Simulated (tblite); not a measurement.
Geometry relaxation of SiH$_{2}$

System: SiH$_{2}$, multiplicity 3.
Method: GFN2-xTB geometry optimisation, gas phase (tblite 0.8.0).

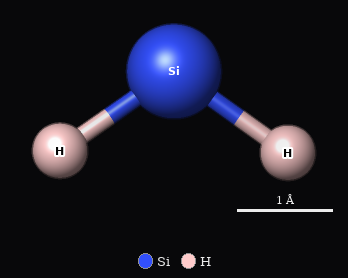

*The structure as given in the input (ball-and-stick view, seen on its broad side).*

Bond lengths as drawn: H–Si 1.47 Å.

## The input
```
{"job": {"kind": "relax", "xc": "GFN2-xTB", "basis": "xTB"}, "charge": 0, "multiplicity": 3}
Si     0.010300     0.567600    -0.005300
H     -1.195200    -0.280400    -0.023000
H      1.207800    -0.292300     0.003200
```

The first line tells a small driver script what to run in tblite; the rest is the geometry in Å.

Run on 1 CPU thread, shared host.

Run as:
```bash
OMP_NUM_THREADS=1 python <driver script> task.json out
```

## Log
```
step      E/eV     max force
  0     -70.91060    0.938
  1     -70.92709    0.686
  2     -70.94711    0.437
  3     -70.95216    0.406
  4     -70.97750    0.046
  5     -70.97759    0.008
```

## Trajectory as extended XYZ (Å, eV, eV/Å), 6 frames, from step=0 to step=5
```
3
Properties=species:S:1:pos:R:3:forces:R:3 step=0 energy=-70.91060
Si    0.0103    0.5676   -0.0053    0.0000  -0.9380  -0.0050
H    -1.1952   -0.2804   -0.0230    0.1120   0.4670   0.0040
H     1.2078   -0.2923    0.0032   -0.1120   0.4710   0.0010
3
Properties=species:S:1:pos:R:3:forces:R:3 step=1 energy=-70.92709
Si    0.0103    0.5542   -0.0054   -0.0010  -0.6860  -0.0040
H    -1.1936   -0.2737   -0.0230   -0.0320   0.3420   0.0010
H     1.2063   -0.2856    0.0032    0.0330   0.3440   0.0020
3
Properties=species:S:1:pos:R:3:forces:R:3 step=2 energy=-70.94711
Si    0.0103    0.5170   -0.0056   -0.0040   0.0000   0.0000
H    -1.1948   -0.2552   -0.0229   -0.4330   0.0040  -0.0050
H     1.2075   -0.2669    0.0033    0.4370  -0.0030   0.0050
3
Properties=species:S:1:pos:R:3:forces:R:3 step=3 energy=-70.95216
Si    0.0102    0.5112   -0.0056   -0.0020   0.0100   0.0000
H    -1.2008   -0.2522   -0.0229   -0.4030  -0.0020  -0.0040
H     1.2136   -0.2641    0.0034    0.4060  -0.0080   0.0040
3
Properties=species:S:1:pos:R:3:forces:R:3 step=4 energy=-70.97750
Si    0.0098    0.4552   -0.0059    0.0050  -0.0380   0.0000
H    -1.2657   -0.2239   -0.0235    0.0360   0.0170   0.0000
H     1.2789   -0.2364    0.0043   -0.0410   0.0200   0.0000
3
Properties=species:S:1:pos:R:3:forces:R:3 step=5 energy=-70.97759
Si    0.0099    0.4552   -0.0059    0.0010  -0.0080   0.0000
H    -1.2636   -0.2239   -0.0235    0.0040   0.0040   0.0000
H     1.2767   -0.2364    0.0042   -0.0050   0.0040   0.0000
```

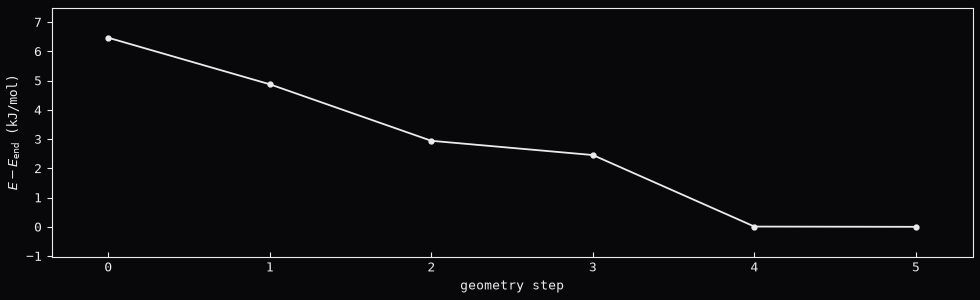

*Progress of the relaxation, step by step (steps are counted from 0).*

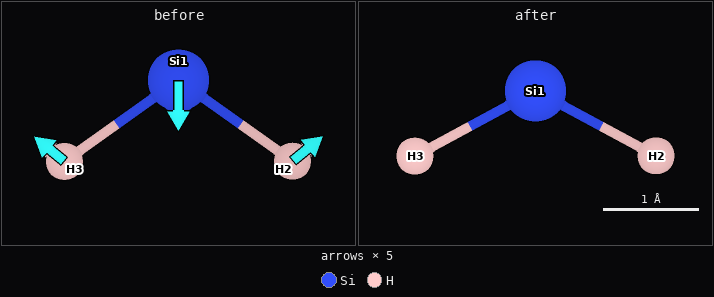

*Before (left) and after (right) the relaxation, at one scale (ball-and-stick view, seen on its broad side). The teal arrows give the displacements, magnified 5 times.*

The energy falls by 6.46 kJ/mol in 5 geometry steps. The largest force component goes from 0.94 to 0.008 eV/Å. The atom that moves furthest after the best rigid fit is Si1 (0.11 Å). Largest moves by element: Si 0.11 Å, H 0.09 Å. Distances before and after: Si1–H2 1.474 → 1.443 Å. Among the angles that change: H2–Si1–H3 109.2° → 123.3°. (Atoms are counted from 1 in the order of the input.)

## Summary

| quantity | value |
| --- | --- |
| outcome | converged |
| total energy | −70.9776 eV |
| peak memory | 0.19 GiB |

Timing: the GFN2-xTB geometry optimisation behind this (3 atoms in its input) took 0.01 s on one thread of AMD EPYC 9R45. The machine was shared with other jobs, which can slow a run.
